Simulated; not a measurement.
The compound is ReS2 (1T sheet).

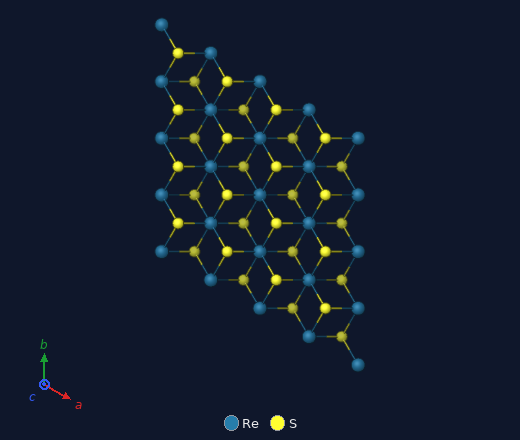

The structure (rhenium blue, sulfur yellow). 4×4×1 cells are drawn. Some periodic images of atoms are drawn too.

The cell holds 3 atoms: 1 Re and 2 S. Cell: a = 3.103 Å, b = 3.103 Å, c = 29.617 Å, α = 90.0°, β = 90.0°, γ = 120.0°. Vacuum lies along c.

```xyz
3
Lattice="0.0000 2.1944 2.1944 2.1944 -2.1944 0.0000 17.0995 17.0995 -17.0995" Properties=species:S:1:pos:R:3
Re    5.4584    5.4584   -5.4584
S     7.8624    5.6679   -5.6679
S     5.2489    5.2489   -3.0545
```

The structure was relaxed with PBE. The structure was generated from a model, not taken from a measurement. The runs that relaxed it are not among those shown. The program's search for lower electronic states was switched off, so nothing shows that the state found is the lowest. Spin-orbit coupling is left out unless a run names it. PAW set soft_2, made with PBE.

A constrained-RPA run (non-magnetic PBE; Re d + anion p, bands v8 to c3, 6×6×1 mesh, medium accuracy) builds 11 functions on bands 12 eV wide, with 15.0 electrons in the window. The bare on-site interaction is 13.1 eV and the bare J 0.49 eV.

**Question.** Estimate U, U′ and J.

On the Re d shell, U = 6.12 eV (47 % of the bare value), U′ = 5.34 eV, J = 0.37 eV.

The parent state is non-magnetic and the interaction static (zero frequency); U depends on the window and the orbitals, so it belongs to this model alone. Spin-orbit coupling, which is strong for atoms this heavy, is left out. A window that holds the anion p bands defines a model with explicit ligands; its U belongs to that model and is not the U of DFT+U.

Measured cost: 2.1 min on 8 threads of Arm Neoverse V2, shared host (SCF and constrained RPA, PBE, ReS2, 3 atoms, k-mesh 12×12×1, cutoff 420 eV, screening k-mesh 6×6×1).

[Paths, hosts, dates, memory and timing lines, banners, echoed tables and standing remarks are left out of the program output.]

[Logs are printed without paths, hosts, clocks, repeated set-up lines and the standing remarks that a program may print on its own settings, such as how far it seeks lower states.]

[Runs of the session that timed out or met a known fault of the program may be left out.]

[Hosts, paths, dates, database ids (printed as entryN), source tags and the programs' standing remarks are cut or masked in the printed files.]
